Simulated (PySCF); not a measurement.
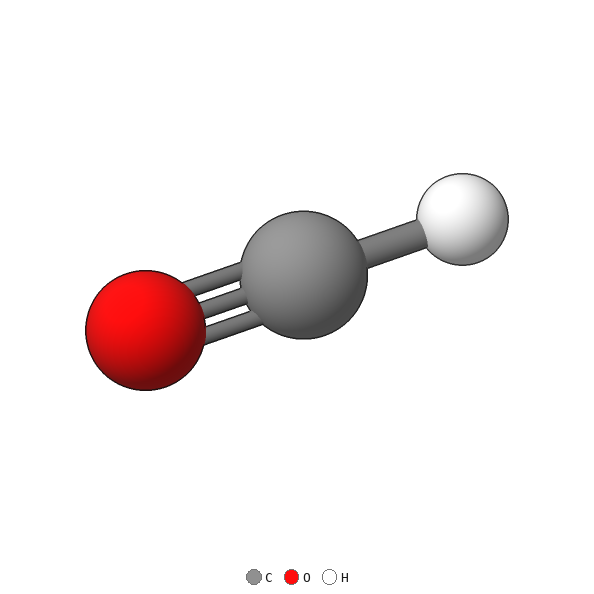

State: charge +1, singlet. The geometry was computed by an optimisation with PBE0-D3(BJ)/def2-SVP. No frequency run is at hand to confirm it as a minimum.

Draw it as a skeletal formula.

SMILES: C#[O+]

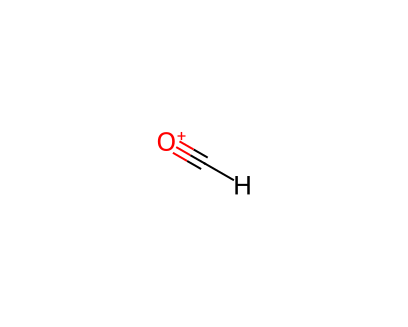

Run time: the PBE0-D3(BJ)/def2-SVP geometry optimisation behind this (3 atoms in its input) took 1.2 s on one thread (processor not recorded).
